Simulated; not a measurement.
# Zone-centre vibrations of KLaSe₂

KLaSe₂, tetragonal, space group P4̄m2 (No. 115); a = 4.667 Å and c = 7.676 Å. Zone-centre modes computed with PBEsol by linear response (a plane-wave cutoff of 420 eV and 6 × 6 × 4 k-points), at the computed lattice constants. Each line is drawn with a width of 10 cm⁻¹, chosen for the plot; the lines are those of transverse modes, and the longitudinal ones of polar modes lie higher.

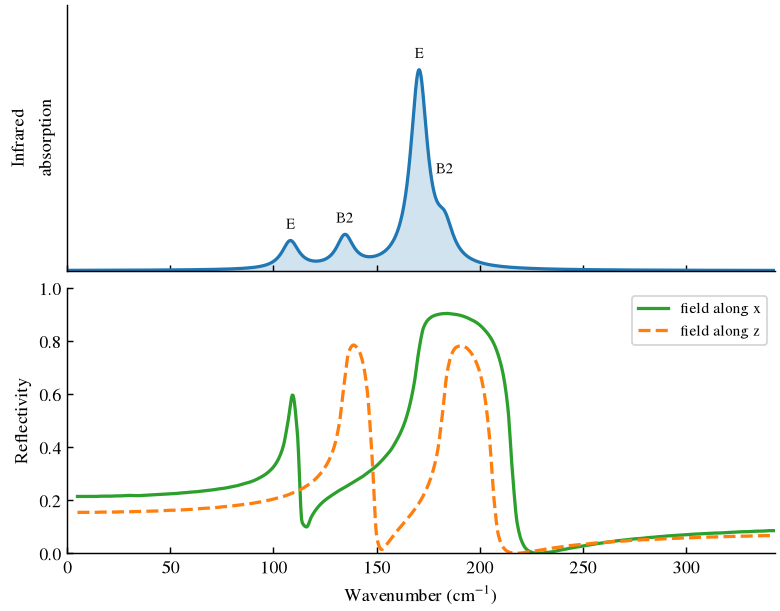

Of the 12 modes at the zone centre three are acoustic. The other 9 lie at six frequencies. In the infrared spectrum the E mode at 170.6 cm⁻¹ stands out. With the field along x more than 80 % of the light is reflected from about 170 to 205 cm⁻¹: the reststrahlen band. The reflectivity treats each mode as an oscillator whose damping is assumed to be 2 % of its frequency.

| frequency (cm⁻¹) | modes | symmetry | infrared (strongest = 100) |
| --- | --- | --- | --- |
| 32.0 | 2 | E | 0 |
| 108.2 | 2 | E | 14 |
| 134.7 | 1 | B2 | 16 |
| 147.1 | 1 | A1 | 0 |
| 170.6 | 2 | E | 100 |
| 183.1 | 1 | B2 | 16 |

This is a hypothetical crystal: its structure was drawn up for calculations, not measured.

The run (DFPT phonons, PBEsol, KLaSe2, 4 atoms, k-mesh 6×6×4, cutoff 420 eV) took 76 s on 2 threads of AMD EPYC 9R45 (Zen 5), shared host.
